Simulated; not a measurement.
## Run report: C3H12N2Si, geometry relaxation

The run: geometry relaxation of C3H12N2Si. Method and program: RKS BHLYP/6-31G.

It belongs to a series of runs on one base structure; here: end point A relaxed.

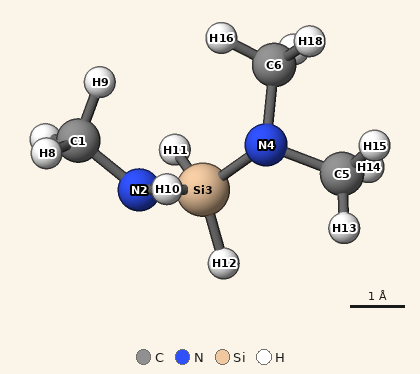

Fig. 1: The starting structure (ball-and-stick view, seen at a tilt; atoms are numbered from 1 in the order of the input).

The input
```yaml
crystal:
  periodic: [false, false, false]
  atoms:
    - { symbol: C, position_ang: [2.3, -0.1143, 1.4508] }
    - { symbol: "N", position_ang: [1.7523, -0.4879, 0.1383] }
    - { symbol: Si, position_ang: [0.2222, -1.2086, -0.1583] }
    - { symbol: "N", position_ang: [-0.6087, 0.1741, -0.5703] }
    - { symbol: C, position_ang: [-1.4733, 0.1612, -1.8211] }
    - { symbol: C, position_ang: [-1.4195, 0.9275, 0.4589] }
    - { symbol: H, position_ang: [2.3252, -0.9091, 2.1424] }
    - { symbol: H, position_ang: [3.3064, 0.3415, 1.3284] }
    - { symbol: H, position_ang: [1.6357, 0.7364, 1.9207] }
    - { symbol: H, position_ang: [1.7875, 0.3133, -0.4684] }
    - { symbol: H, position_ang: [-0.2816, -1.8331, 1.1068] }
    - { symbol: H, position_ang: [0.3757, -2.0949, -1.2978] }
    - { symbol: H, position_ang: [-0.9395, -0.175, -2.6705] }
    - { symbol: H, position_ang: [-2.3995, -0.4418, -1.6921] }
    - { symbol: H, position_ang: [-1.7871, 1.1698, -2.0685] }
    - { symbol: H, position_ang: [-0.7946, 1.1309, 1.3652] }
    - { symbol: H, position_ang: [-2.3088, 0.4033, 0.7801] }
    - { symbol: H, position_ang: [-1.73, 1.9181, 0.1072] }
basis:
  gaussian: { orbitals: "6-31G" }
hamiltonian:
  xc: bhlyp
relax:
  f_tol: 0.015
  max_steps: 40
```

Launch command:
```bash
dft run input.yaml --threads 1 --pin off --max-ram 2048MiB --backend cpu --events-out ev --progress --plain --runs-dir out
```

The program's output
```
Error: YAML parse error: error: line 25 column 7: hamiltonian.xc: unknown variant `bhlyp`, expected one of `lda`, `lda-pw`, `pw92`, `pbe`, `pbesol`, `rpbe`, `revpbe`, `blyp`, `pbe0`, `revpbe0`, `b3lyp`, `b3lyp5`, `hse06`, `wpbeh`, `hiss`, `lc_wpbe`, `cam_b3lyp`, `hf`, `r2scan`, `r2scanh`, `r2scan0`, `r2scan50`
  --> <input>:25:7
   |
23 |   gaussian: { orbitals: "6-31G" }
24 | hamiltonian:
25 |   xc: bhlyp
   |       ^ hamiltonian.xc: unknown variant `bhlyp`, expected one of `lda`, `lda-pw`, `pw92`, `pbe`, `pbesol`, `rpbe`, `revpbe`, `blyp`, `pbe0`, `revpbe0`, `b3lyp`, `b3lyp5`, `hse06`, `wpbeh`, `hiss`, `lc_wpbe`, `cam_b3lyp`, `hf`, `r2scan`, `r2scanh`, `r2scan0`, `r2scan50`
26 | relax:
27 |   f_tol: 0.015
   |
```

Outcome

- outcome: refused by the program
- hardware: 1 thread of Arm Neoverse V1, 24 GiB of memory available, shared host

What went wrong

The program refused the input: “YAML parse error: error: line 25 column 7: hamiltonian.xc: unknown variant `bhlyp`, expected one of `lda`, `lda-pw`, `pw92`, `pbe`, `pbesol`, `rpbe`, `revpbe`, `blyp`, `pbe0`, `revpbe0`, `b3lyp`, `b3lyp5`, `hse06`, `wpbeh`, `hiss`, `lc_wpbe`, `cam_b3lyp`, `hf`, `r2scan`, `r2scanh`, `r2scan0`, `r2scan50` --> …”

The BHLYP/6-31G relaxation behind this (18 atoms in its input) lasted 0.01 s of wall time on one thread of Arm Neoverse V1. The machine was shared, and the program was a development build.
